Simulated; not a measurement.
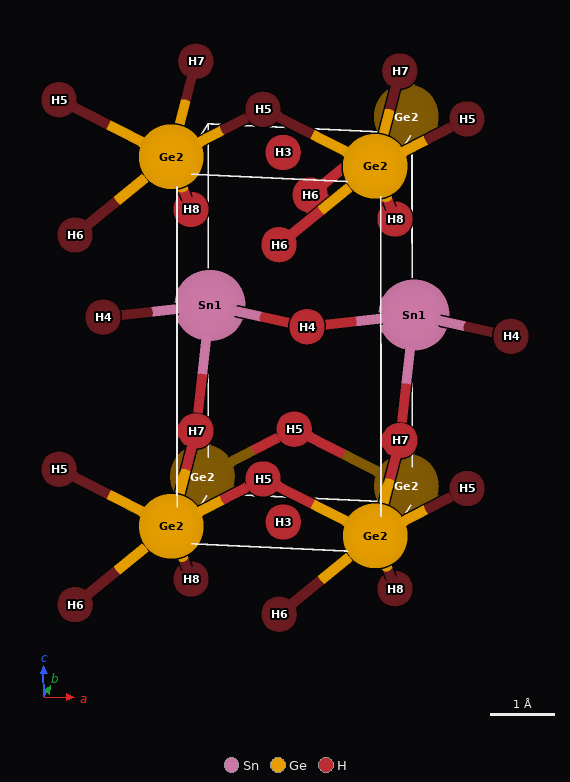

Fig. 1: The input geometry (ball-and-stick view of the cell of the calculation, seen at an oblique angle; neighbours outside the cell are drawn fainter; atoms are numbered from 1 in the order of the input). An atom can appear more than once, as a periodic image.

**Run report: SnGeH6, geometry relaxation (part 1 of 3)**

The run: geometry relaxation of SnGeH6 (P1, 8 atoms in the cell). Method and program: DFT, PBEsol, plane waves, PAW, no spin polarisation.

The structure was built on a prototype by a generator; it need not be a known phase. Figures and captions count atoms from 1; the log counts them from 0 in places.

## Input file
```yaml
crystal:
  lattice:
    - [3.2525398285, -0.0400394327, -0.0071801362]
    - [-0.0400394327, 3.2661788558, -0.0032905749]
    - [-0.0133502032, -0.0061182464, 5.9849215211]
  atoms:
    - { symbol: Sn, position: [0.0211449554, -0.0788713824, 0.5197068546] }
    - { symbol: Ge, position: [-0.0429614605, 0.0971852812, 0.0313975038] }
    - { symbol: H, position: [0.438299587, 0.5405009943, -0.0042703745] }
    - { symbol: H, position: [0.5637403583, 0.4830990703, 0.535125611] }
    - { symbol: H, position: [0.4126094549, 0.061321523, 0.1762047808] }
    - { symbol: H, position: [0.493915079, 0.0424314366, 0.8146952211] }
    - { symbol: H, position: [0.0141240659, 0.5159670401, 0.234587538] }
    - { symbol: H, position: [0.0024613145, 0.4331679359, 0.8445745034] }
kpoints:
  mp_grid: { grid: [6, 6, 4] }
hamiltonian:
  xc: pbesol
scf:
  occupations: { method: fermi_dirac, width: 0.05 }
relax:
  f_tol: 0.01
  cell: {}
  max_steps: 120
```

Hardware: 4 threads of Arm Neoverse V1, 112 GiB of memory available, shared host.

Run as:
```bash
dft run input.yaml --threads 4 --pin off --max-ram 4608MiB --backend cpu --events-out ev --progress --plain --runs-dir out
```

## Log
```
Engine: dft, aarch64-unknown-linux-gnu
Pseudopotentials: kind: paw
Pseudopotential: Sn, paw, valence charge 14, recommended cutoff 420 eV (normal), Sn.paw
Pseudopotential: Ge, paw, valence charge 14, recommended cutoff 420 eV (normal), Ge.paw
Pseudopotential: H, paw, valence charge 1, recommended cutoff 420 eV (normal), H.paw
Functional definition: PBEsol
  exchange = pbesol_x
  correlation = pbesol_c
Crystal: 8 atoms, lattice volume = 63.570 Å³
Basis set: ecut = 420 eV, 1259 PW (Γ), exchange–correlation on 48×48×90 points (8 copies of the dense FFT grid, shifted against one another)
Bands: 25, of which v1, the nominal top of the filled ones, is band 17 counted from 1 (16 counted from 0)
Symmetry: 1 space group operations
Space group: P1 (ITA 1), of the structure as read, at distance tolerance 4.0e-5 Å
k-points: 76 of 144 (time reversal used)
Non-local potential: Sn, projectors of the file, l = 0: 2, l = 1: 2, l = 2: 2, l = 3: 2
Non-local potential: Ge, projectors of the file, l = 0: 2, l = 1: 2, l = 2: 3, l = 3: 1
Non-local potential: H, projectors of the file, l = 0: 2, l = 1: 1
PAW form: soft (Blöchl's): semilocal exchange-correlation on the pseudo side does not see the compensation charge
PAW frozen core: Sn, regenerated for the run's functional, and the local potential with it (the file was generated under x = pbe(κ = 0.804, μ = 0.2195149727645171), c = pbe(β = 0.06672455060314922))
PAW frozen core: Ge, regenerated for the run's functional, and the local potential with it (the file was generated under x = pbe(κ = 0.804, μ = 0.2195149727645171), c = pbe(β = 0.06672455060314922))
PAW one-centre angular grid: Sn, 590 points (default); XC on 64 Gauss nodes
PAW one-centre angular grid: Ge, 590 points (default); XC on 64 Gauss nodes
PAW one-centre angular grid: H, 110 points (default); XC on 64 Gauss nodes
Initial density: superposition of atomic densities (neutral atoms: chi_scale 0, normalization atom), corrected by the library's trained network
Initial wavefunctions: pseudopotential atomic-orbital guess
Functional: x = pbesol(κ = 0.804, μ = 0.12345679012345678), c = pbesol(β = 0.046)
SCF iter   1: F=—  HF=-10291.413297 eV  |F-HF|=—  |Δ(HF+E_count)|=         —  Δρ=1.13e-2  dr2=7.86e-2  ethr=1.77e-3  ⟨swp⟩=6.0  Hψ=9187  notcnv=0  defer=21
preconditioner: auto → Kerker (q_TF=auto, 2.458 Å⁻¹)  [metal: Δε(μ)=0.008 eV  Ē_g=21.013 eV  σ=0.050 eV  W_gap=0.04  n_scr=16 (ndim 8)  ℏωp=27.2 eV  f_vac=0.000  D(μ)=0.91/eV (n_scr^D=2)]
SCF iter   2: F=—  HF=-10291.396062 eV  |F-HF|=—  |Δ(HF+E_count)|=   1.72e-2  Δρ=5.64e-3  dr2=2.05e-2  ethr=2.31e-4  ⟨swp⟩=1.7  Hψ=2596  notcnv=0  defer=85
SCF iter   3: F=—  HF=-10291.390942 eV  |F-HF|=—  |Δ(HF+E_count)|=   5.12e-3  Δρ=7.90e-4  dr2=3.32e-4  ethr=6.02e-5  ⟨swp⟩=2.1  Hψ=2144  notcnv=0  defer=85
SCF iter   4: F=—  HF=-10291.390968 eV  |F-HF|=—  |Δ(HF+E_count)|=   2.58e-5  Δρ=2.29e-4  dr2=2.63e-5  ethr=9.77e-7  ⟨swp⟩=2.0  Hψ=3018  notcnv=0  defer=85
SCF iter   5: F=—  HF=-10291.390954 eV  |F-HF|=—  |Δ(HF+E_count)|=   1.40e-5  Δρ=8.00e-5  dr2=4.38e-6  ethr=7.75e-8  ⟨swp⟩=2.0  Hψ=3001  notcnv=0  defer=85
SCF iter   6: F=—  HF=-10291.390953 eV  |F-HF|=—  |Δ(HF+E_count)|=   3.39e-7  Δρ=4.00e-5  dr2=8.96e-7  ethr=1.29e-8  ⟨swp⟩=2.0  Hψ=3075  notcnv=0  defer=85
SCF iter   7: F=—  HF=-10291.390952 eV  |F-HF|=—  |Δ(HF+E_count)|=   7.58e-7  Δρ=1.20e-5  dr2=1.03e-7  ethr=2.64e-9  ⟨swp⟩=2.1  Hψ=2934  notcnv=0  defer=85
SCF iter   8: F=-10291.390952 eV  HF=-10291.390952 eV  |F-HF|=3.61e-9  |Δ(HF+E_count)|=   5.58e-9  Δρ=2.81e-6  dr2=7.11e-9  ethr=2.94e-10  ⟨swp⟩=4.0  Hψ=5328  notcnv=0
SCF 1 converged in 8 iterations: F = -10291.390952 eV  dr2 = 7.11e-9
  greatest PAW one-centre occupation: 0.998 electrons in one spin orbital (limit 2), on the Ge atom at site 1 (counted from 0), in its partial waves of l = 2
relax step   1: F+E_penalty+E_count = -10291.39095244 eV  Δ(F+E_penalty+E_count) = +0.000e0 eV  max|allowed force component| = 1.151e0 eV/Å  Δτ_max = 0.0000 Å  P = +5.807 GPa  Ω = 63.570 Å³  (8 SCF iters, dr2 threshold 1.00e-7 eV, accepted)
Crystal: 8 atoms, lattice volume = 68.197 Å³
Basis set: ecut = 420 eV, 1337 PW (Γ), exchange–correlation on 48×48×90 points (8 copies of the dense FFT grid, shifted against one another)
Initial density: handed on by an earlier stage of this run
Initial wavefunctions: those handed on with the density
iter 1 solved again at ethr=2.94e-4 eV; its pass at ethr=3.10e-3 eV (dr2=9.98e-2 eV) is discarded
SCF iter   1: F=—  HF=-10292.042756 eV  |F-HF|=—  |Δ(HF+E_count)|=         —  Δρ=1.26e-2  dr2=1.00e-1  ethr=2.94e-4  ⟨swp⟩=1.3  Hψ=11799  notcnv=0
preconditioner: auto → Kerker (q_TF=auto, 2.429 Å⁻¹)  [metal: Δε(μ)=0.018 eV  Ē_g=20.797 eV  σ=0.050 eV  W_gap=0.09  n_scr=16 (ndim 8)  ℏωp=26.2 eV  f_vac=0.000  D(μ)=1.39/eV (n_scr^D=4)]
SCF iter   2: F=—  HF=-10292.024633 eV  |F-HF|=—  |Δ(HF+E_count)|=   1.81e-2  Δρ=7.62e-3  dr2=3.86e-2  ethr=2.94e-4  ⟨swp⟩=2.0  Hψ=2315  notcnv=0
SCF iter   3: F=—  HF=-10292.013116 eV  |F-HF|=—  |Δ(HF+E_count)|=   1.15e-2  Δρ=8.16e-4  dr2=4.79e-4  ethr=1.14e-4  ⟨swp⟩=2.0  Hψ=2972  notcnv=0
SCF iter   4: F=—  HF=-10292.013142 eV  |F-HF|=—  |Δ(HF+E_count)|=   2.63e-5  Δρ=2.25e-4  dr2=4.25e-5  ethr=1.41e-6  ⟨swp⟩=2.4  Hψ=3155  notcnv=0
SCF iter   5: F=—  HF=-10292.013141 eV  |F-HF|=—  |Δ(HF+E_count)|=   1.94e-6  Δρ=6.58e-5  dr2=2.87e-6  ethr=1.25e-7  ⟨swp⟩=2.2  Hψ=3136  notcnv=0
SCF iter   6: F=-10292.013139 eV  HF=-10292.013139 eV  |F-HF|=7.20e-7  |Δ(HF+E_count)|=   1.10e-6  Δρ=3.01e-5  dr2=5.58e-7  ethr=2.35e-9  ⟨swp⟩=4.8  Hψ=6264  notcnv=0
SCF 2 converged in 6 iterations: F = -10292.013139 eV  dr2 = 5.58e-7
relax step   2: F+E_penalty+E_count = -10292.01313873 eV  Δ(F+E_penalty+E_count) = -6.222e-1 eV  max|allowed force component| = 8.008e-1 eV/Å  Δτ_max = 0.1927 Å  P = +0.108 GPa  Ω = 68.197 Å³  energy of the carried Pulay correction = -5.175e-3 eV  (6 SCF iters, dr2 threshold 8.00e-7 eV, accepted)
[... from here on the SCF iterations and repeated set-up lines of each step are left out, up to the last step ...]
SCF 3 converged in 7 iterations: F = -10292.479986 eV  dr2 = 1.62e-7
relax step   3: F+E_penalty+E_count = -10292.47998635 eV  Δ(F+E_penalty+E_count) = -4.668e-1 eV  max|allowed force component| = 8.142e-1 eV/Å  Δτ_max = 0.1767 Å  P = -1.350 GPa  Ω = 71.006 Å³  energy of the carried Pulay correction = -8.144e-3 eV  (7 SCF iters, dr2 threshold 8.00e-7 eV, accepted)
SCF 4 converged in 7 iterations: F = -10292.916206 eV  dr2 = 4.34e-7
relax step   4: F+E_penalty+E_count = -10292.91620649 eV  Δ(F+E_penalty+E_count) = -4.362e-1 eV  max|allowed force component| = 8.420e-1 eV/Å  Δτ_max = 0.1949 Å  P = -0.451 GPa  Ω = 73.527 Å³  energy of the carried Pulay correction = -1.070e-2 eV  (7 SCF iters, dr2 threshold 8.00e-7 eV, accepted)
SCF 5 converged in 7 iterations: F = -10293.251618 eV  dr2 = 4.80e-7
relax step   5: F+E_penalty+E_count = -10293.25161761 eV  Δ(F+E_penalty+E_count) = -3.354e-1 eV  max|allowed force component| = 7.321e-1 eV/Å  Δτ_max = 0.1949 Å  P = +1.370 GPa  Ω = 74.998 Å³  energy of the carried Pulay correction = -1.216e-2 eV  (7 SCF iters, dr2 threshold 8.00e-7 eV, accepted)
SCF 6 converged in 8 iterations: F = -10293.367259 eV  dr2 = 1.09e-7
relax step   6: F+E_penalty+E_count = -10293.36725877 eV  Δ(F+E_penalty+E_count) = -1.156e-1 eV  max|allowed force component| = 2.274e0 eV/Å  Δτ_max = 0.1995 Å  P = +2.470 GPa  Ω = 77.376 Å³  energy of the carried Pulay correction = -1.444e-2 eV  (8 SCF iters, dr2 threshold 8.00e-7 eV, accepted)
SCF 7 converged in 7 iterations: F = -10293.554889 eV  dr2 = 4.21e-7
relax step   7: F+E_penalty+E_count = -10293.55488869 eV  Δ(F+E_penalty+E_count) = -1.876e-1 eV  max|allowed force component| = 7.619e-1 eV/Å  Δτ_max = 0.1887 Å  P = -0.954 GPa  Ω = 80.588 Å³  energy of the carried Pulay correction = -1.741e-2 eV  (7 SCF iters, dr2 threshold 8.00e-7 eV, accepted)
SCF 8 converged in 7 iterations: F = -10293.800516 eV  dr2 = 6.09e-7
relax step   8: F+E_penalty+E_count = -10293.80051554 eV  Δ(F+E_penalty+E_count) = -2.456e-1 eV  max|allowed force component| = 5.534e-1 eV/Å  Δτ_max = 0.1443 Å  P = -0.415 GPa  Ω = 78.759 Å³  energy of the carried Pulay correction = -1.574e-2 eV  (7 SCF iters, dr2 threshold 8.00e-7 eV, accepted)
SCF 9 converged in 8 iterations: F = -10294.047355 eV  dr2 = 2.06e-7
relax step   9: F+E_penalty+E_count = -10294.04735470 eV  Δ(F+E_penalty+E_count) = -2.468e-1 eV  max|allowed force component| = 8.371e-1 eV/Å  Δτ_max = 0.1951 Å  P = +1.162 GPa  Ω = 78.374 Å³  energy of the carried Pulay correction = -1.538e-2 eV  (8 SCF iters, dr2 threshold 8.00e-7 eV, accepted)
SCF 10 converged in 8 iterations: F = -10294.123669 eV  dr2 = 1.18e-7
relax step  10: F+E_penalty+E_count = -10294.12366874 eV  Δ(F+E_penalty+E_count) = -7.631e-2 eV  max|allowed force component| = 1.333e0 eV/Å  Δτ_max = 0.1900 Å  P = +1.491 GPa  Ω = 78.654 Å³  energy of the carried Pulay correction = -1.564e-2 eV  (8 SCF iters, dr2 threshold 8.00e-7 eV, accepted)
SCF 11 converged in 7 iterations: F = -10294.312176 eV  dr2 = 5.27e-7
relax step  11: F+E_penalty+E_count = -10294.31217614 eV  Δ(F+E_penalty+E_count) = -1.885e-1 eV  max|allowed force component| = 5.751e-1 eV/Å  Δτ_max = 0.2000 Å  P = +0.458 GPa  Ω = 80.754 Å³  energy of the carried Pulay correction = -1.756e-2 eV  (7 SCF iters, dr2 threshold 8.00e-7 eV, accepted)
SCF 12 converged in 7 iterations: F = -10294.348778 eV  dr2 = 1.11e-7
relax step  12: F+E_penalty+E_count = -10294.34877845 eV  Δ(F+E_penalty+E_count) = -3.660e-2 eV  max|allowed force component| = 3.509e-1 eV/Å  Δτ_max = 0.0819 Å  P = +0.881 GPa  Ω = 81.092 Å³  energy of the carried Pulay correction = -1.786e-2 eV  (7 SCF iters, dr2 threshold 8.00e-7 eV, accepted)
SCF 13 converged in 7 iterations: F = -10294.430850 eV  dr2 = 8.75e-8
relax step  13: F+E_penalty+E_count = -10294.43084974 eV  Δ(F+E_penalty+E_count) = -8.207e-2 eV  max|allowed force component| = 2.459e-1 eV/Å  Δτ_max = 0.2000 Å  P = -0.588 GPa  Ω = 83.983 Å³  energy of the carried Pulay correction = -2.041e-2 eV  (7 SCF iters, dr2 threshold 8.00e-7 eV, accepted)
SCF 14 converged in 8 iterations: F = -10294.481173 eV  dr2 = 1.19e-7
relax step  14: F+E_penalty+E_count = -10294.48117275 eV  Δ(F+E_penalty+E_count) = -5.032e-2 eV  max|allowed force component| = 1.593e-1 eV/Å  Δτ_max = 0.1944 Å  P = -0.658 GPa  Ω = 84.703 Å³  energy of the carried Pulay correction = -2.102e-2 eV  (8 SCF iters, dr2 threshold 8.00e-7 eV, accepted)
SCF 15 converged in 7 iterations: F = -10294.519154 eV  dr2 = 2.12e-7
relax step  15: F+E_penalty+E_count = -10294.51915367 eV  Δ(F+E_penalty+E_count) = -3.798e-2 eV  max|allowed force component| = 3.517e-1 eV/Å  Δτ_max = 0.1961 Å  P = -0.744 GPa  Ω = 85.452 Å³  energy of the carried Pulay correction = -2.166e-2 eV  (7 SCF iters, dr2 threshold 8.00e-7 eV, accepted)
SCF 16 converged in 7 iterations: F = -10294.572161 eV  dr2 = 6.63e-7
relax step  16: F+E_penalty+E_count = -10294.57216095 eV  Δ(F+E_penalty+E_count) = -5.301e-2 eV  max|allowed force component| = 3.648e-1 eV/Å  Δτ_max = 0.1428 Å  P = -0.162 GPa  Ω = 85.729 Å³  energy of the carried Pulay correction = -2.190e-2 eV  (7 SCF iters, dr2 threshold 8.00e-7 eV, accepted)
SCF 17 converged in 8 iterations: F = -10294.642500 eV  dr2 = 2.06e-7
relax step  17: F+E_penalty+E_count = -10294.64249974 eV  Δ(F+E_penalty+E_count) = -7.034e-2 eV  max|allowed force component| = 2.235e-1 eV/Å  Δτ_max = 0.1906 Å  P = +0.155 GPa  Ω = 86.939 Å³  energy of the carried Pulay correction = -2.291e-2 eV  (8 SCF iters, dr2 threshold 8.00e-7 eV, accepted)
SCF 18 converged in 8 iterations: F = -10294.722496 eV  dr2 = 1.12e-7
relax step  18: F+E_penalty+E_count = -10294.72249641 eV  Δ(F+E_penalty+E_count) = -8.000e-2 eV  max|allowed force component| = 4.253e-1 eV/Å  Δτ_max = 0.1950 Å  P = +0.080 GPa  Ω = 88.706 Å³  energy of the carried Pulay correction = -2.436e-2 eV  (8 SCF iters, dr2 threshold 8.00e-7 eV, accepted)
SCF 19 converged in 8 iterations: F = -10294.774444 eV  dr2 = 1.63e-7
relax step  19: F+E_penalty+E_count = -10294.77444357 eV  Δ(F+E_penalty+E_count) = -5.195e-2 eV  max|allowed force component| = 7.135e-1 eV/Å  Δτ_max = 0.1937 Å  P = -0.127 GPa  Ω = 90.365 Å³  energy of the carried Pulay correction = -2.569e-2 eV  (8 SCF iters, dr2 threshold 8.00e-7 eV, accepted)
SCF 20 converged in 7 iterations: F = -10294.803307 eV  dr2 = 1.62e-7
relax step  20: F+E_penalty+E_count = -10294.80330656 eV  Δ(F+E_penalty+E_count) = -2.886e-2 eV  max|allowed force component| = 1.644e-1 eV/Å  Δτ_max = 0.1738 Å  P = +0.095 GPa  Ω = 88.728 Å³  energy of the carried Pulay correction = -2.438e-2 eV  (7 SCF iters, dr2 threshold 8.00e-7 eV, accepted)
SCF 21 converged in 6 iterations: F = -10294.814183 eV  dr2 = 1.75e-7
relax step  21: F+E_penalty+E_count = -10294.81418321 eV  Δ(F+E_penalty+E_count) = -1.088e-2 eV  max|allowed force component| = 9.887e-2 eV/Å  Δτ_max = 0.1221 Å  P = -0.480 GPa  Ω = 91.126 Å³  energy of the carried Pulay correction = -2.629e-2 eV  (6 SCF iters, dr2 threshold 8.00e-7 eV, accepted)
SCF 22 converged in 7 iterations: F = -10294.826249 eV  dr2 = 2.84e-7
relax step  22: F+E_penalty+E_count = -10294.82624865 eV  Δ(F+E_penalty+E_count) = -1.207e-2 eV  max|allowed force component| = 6.144e-2 eV/Å  Δτ_max = 0.0644 Å  P = +0.019 GPa  Ω = 89.366 Å³  energy of the carried Pulay correction = -2.489e-2 eV  (7 SCF iters, dr2 threshold 8.00e-7 eV, accepted)
SCF 23 converged in 6 iterations: F = -10294.827157 eV  dr2 = 1.08e-7
relax step  23: F+E_penalty+E_count = -10294.82715703 eV  Δ(F+E_penalty+E_count) = -9.084e-4 eV  max|allowed force component| = 5.007e-2 eV/Å  Δτ_max = 0.0167 Å  P = +0.002 GPa  Ω = 89.574 Å³  energy of the carried Pulay correction = -2.506e-2 eV  (6 SCF iters, dr2 threshold 2.36e-7 eV, accepted)
SCF 24 converged in 6 iterations: F = -10294.827790 eV  dr2 = 9.31e-8
relax step  24: F+E_penalty+E_count = -10294.82779003 eV  Δ(F+E_penalty+E_count) = -6.330e-4 eV  max|allowed force component| = 2.661e-2 eV/Å  Δτ_max = 0.0536 Å  P = +0.026 GPa  Ω = 89.691 Å³  energy of the carried Pulay correction = -2.515e-2 eV  (6 SCF iters, dr2 threshold 1.57e-7 eV, accepted)
SCF 25 converged in 5 iterations: F = -10294.827930 eV  dr2 = 2.85e-8
relax step  25: F+E_penalty+E_count = -10294.82793040 eV  Δ(F+E_penalty+E_count) = -1.404e-4 eV  max|allowed force component| = 2.911e-3 eV/Å  Δτ_max = 0.0069 Å  P = +0.004 GPa  Ω = 89.667 Å³  energy of the carried Pulay correction = -2.514e-2 eV  (5 SCF iters, dr2 threshold 4.43e-8 eV, accepted)
SCF 26 converged in 10 iterations: F = -10294.926515 eV  dr2 = 9.50e-12
relax step  26: F+E_penalty+E_count = -10294.92651459 eV  Δ(F+E_penalty+E_count) = -9.858e-2 eV  max|allowed force component| = 3.041e-2 eV/Å  Δτ_max = 0.0000 Å  P = +1.147 GPa  Ω = 89.667 Å³  stress off target by 1.68e0 GPa  SCF on the basis re-selected at this cell (its energy is not comparable with the rows above)  (10 SCF iters)
SCF 27 converged in 6 iterations: F = -10294.947962 eV  dr2 = 3.70e-7
relax step  27: F+E_penalty+E_count = -10294.94796214 eV  Δ(F+E_penalty+E_count) = -2.145e-2 eV  max|allowed force component| = 1.453e-1 eV/Å  Δτ_max = 0.0488 Å  P = +0.405 GPa  Ω = 93.795 Å³  energy of the carried Pulay correction = -3.976e-3 eV  (6 SCF iters, dr2 threshold 8.00e-7 eV, accepted)
SCF 28 converged in 6 iterations: F = -10294.951070 eV  dr2 = 3.61e-7
relax step  28: F+E_penalty+E_count = -10294.95107026 eV  Δ(F+E_penalty+E_count) = -3.108e-3 eV  max|allowed force component| = 1.270e-1 eV/Å  Δτ_max = 0.1926 Å  P = -0.057 GPa  Ω = 99.476 Å³  energy of the carried Pulay correction = -1.081e-2 eV  (6 SCF iters, dr2 threshold 8.00e-7 eV, accepted)
SCF 29 converged in 7 iterations: F = -10294.948690 eV  dr2 = 2.73e-7
relax step  29: F+E_penalty+E_count = -10294.94868963 eV  Δ(F+E_penalty+E_count) = +2.381e-3 eV  max|allowed force component| = 1.165e-1 eV/Å  Δτ_max = 0.1725 Å  P = -0.304 GPa  Ω = 103.803 Å³  energy of the carried Pulay correction = -1.712e-2 eV  (7 SCF iters, dr2 threshold 8.00e-7 eV, accepted)
SCF 30 converged in 6 iterations: F = -10294.959502 eV  dr2 = 1.35e-7
relax step  30: F+E_penalty+E_count = -10294.95950187 eV  Δ(F+E_penalty+E_count) = -1.081e-2 eV  max|allowed force component| = 7.209e-2 eV/Å  Δτ_max = 0.0893 Å  P = -0.058 GPa  Ω = 101.210 Å³  energy of the carried Pulay correction = -1.317e-2 eV  (6 SCF iters, dr2 threshold 8.00e-7 eV, accepted)
SCF 31 converged in 7 iterations: F = -10294.963120 eV  dr2 = 6.17e-8
relax step  31: F+E_penalty+E_count = -10294.96311973 eV  Δ(F+E_penalty+E_count) = -3.618e-3 eV  max|allowed force component| = 1.097e-1 eV/Å  Δτ_max = 0.0813 Å  P = +0.191 GPa  Ω = 100.172 Å³  energy of the carried Pulay correction = -1.170e-2 eV  (7 SCF iters, dr2 threshold 3.25e-7 eV, accepted)
SCF 32 converged in 7 iterations: F = -10294.778092 eV  dr2 = 4.74e-8
relax step  32: F+E_penalty+E_count = -10294.77809153 eV  Δ(F+E_penalty+E_count) = +1.850e-1 eV  max|allowed force component| = 2.194e0 eV/Å  Δτ_max = 0.1602 Å  P = -1.000 GPa  Ω = 99.174 Å³  energy of the carried Pulay correction = -1.032e-2 eV  (7 SCF iters, dr2 threshold 7.52e-7 eV, rejected (line search))
SCF 33 converged in 12 iterations: F = -10294.962754 eV  dr2 = 3.42e-11
relax step  33: F+E_penalty+E_count = -10294.96275395 eV  Δ(F+E_penalty+E_count) = +3.658e-4 eV  max|allowed force component| = 4.453e-2 eV/Å  Δτ_max = 0.0315 Å  P = +0.129 GPa  Ω = 100.803 Å³  energy of the carried Pulay correction = -1.258e-2 eV  (12 SCF iters, accepted)
SCF 34 converged in 7 iterations: F = -10294.962854 eV  dr2 = 6.86e-8
relax step  34: F+E_penalty+E_count = -10294.96285393 eV  Δ(F+E_penalty+E_count) = -9.998e-5 eV  max|allowed force component| = 2.591e-2 eV/Å  Δτ_max = 0.0294 Å  P = +0.014 GPa  Ω = 101.196 Å³  energy of the carried Pulay correction = -1.315e-2 eV  (7 SCF iters, dr2 threshold 1.24e-7 eV, accepted)
SCF 35 converged in 7 iterations: F = -10294.963471 eV  dr2 = 1.94e-8
relax step  35: F+E_penalty+E_count = -10294.96347076 eV  Δ(F+E_penalty+E_count) = -6.168e-4 eV  max|allowed force component| = 4.258e-2 eV/Å  Δτ_max = 0.0239 Å  P = +0.087 GPa  Ω = 101.049 Å³  energy of the carried Pulay correction = -1.293e-2 eV  (7 SCF iters, dr2 threshold 4.20e-8 eV, accepted)
SCF 36 converged in 8 iterations: F = -10294.962588 eV  dr2 = 2.94e-8
relax step  36: F+E_penalty+E_count = -10294.96258786 eV  Δ(F+E_penalty+E_count) = +8.829e-4 eV  max|allowed force component| = 4.803e-2 eV/Å  Δτ_max = 0.0434 Å  P = +0.057 GPa  Ω = 101.729 Å³  energy of the carried Pulay correction = -1.392e-2 eV  (8 SCF iters, dr2 threshold 1.13e-7 eV, accepted)
SCF 37 converged in 6 iterations: F = -10294.963371 eV  dr2 = 1.41e-7
relax step  37: F+E_penalty+E_count = -10294.96337092 eV  Δ(F+E_penalty+E_count) = -7.831e-4 eV  max|allowed force component| = 1.925e-2 eV/Å  Δτ_max = 0.0221 Å  P = +0.025 GPa  Ω = 101.651 Å³  energy of the carried Pulay correction = -1.381e-2 eV  (6 SCF iters, dr2 threshold 1.44e-7 eV, accepted)
SCF 38 converged in 8 iterations: F = -10294.963939 eV  dr2 = 4.65e-9
```

The PBEsol relaxation behind this (8 atoms in its input) needed 2.9 min of wall time on 4 threads of Arm Neoverse V1. The machine was shared with other jobs. The program was a development build.
